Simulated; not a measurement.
# Density of states of glassy 65SiO₂-14Al₂O₃-11MgO-11Na₂O (mol %)

Glassy 65SiO₂-14Al₂O₃-11MgO-11Na₂O (mol %). The cell has 117 atoms. It was melted and quenched with a classical force field, then relaxed with the functional used here. Calculated with the revPBE functional (a plane-wave cutoff of 420 eV and the Γ point alone). The curves show what each element contributes.

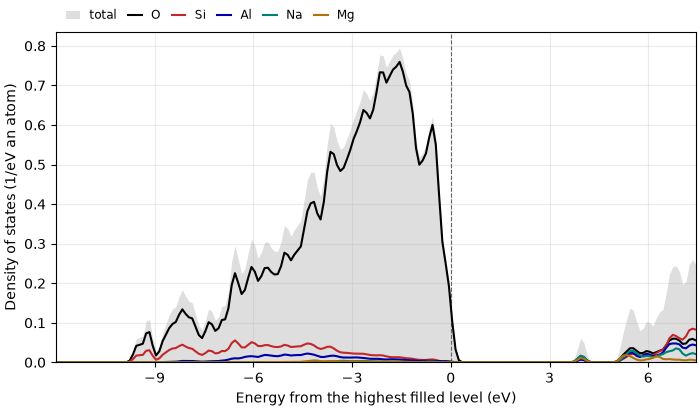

The gap between the highest filled and the lowest empty level is 4.0 eV. Only the Γ point was run; other k-points may narrow this a little. The uppermost 1.5 eV of filled states are almost all O p. The coloured curves come from projections on atomic orbitals, which miss part of the empty states. The lone peak at 4.0 eV is a single level: the Γ point catches only the bottom of that band, and more k-points would fill the empty stretch above it. revPBE as a rule gives too small a gap. This cell is one sample of the disorder; single levels at the edges of the gap, and with them its width, differ from sample to sample.

Cost of the run (SCF and DOS, revPBE, Na8Mg4Al10Si24O71, 117 atoms, k-mesh 1×1×1, cutoff 420 eV): 34 s of wall time on 4 threads of Arm Neoverse V1, shared host.
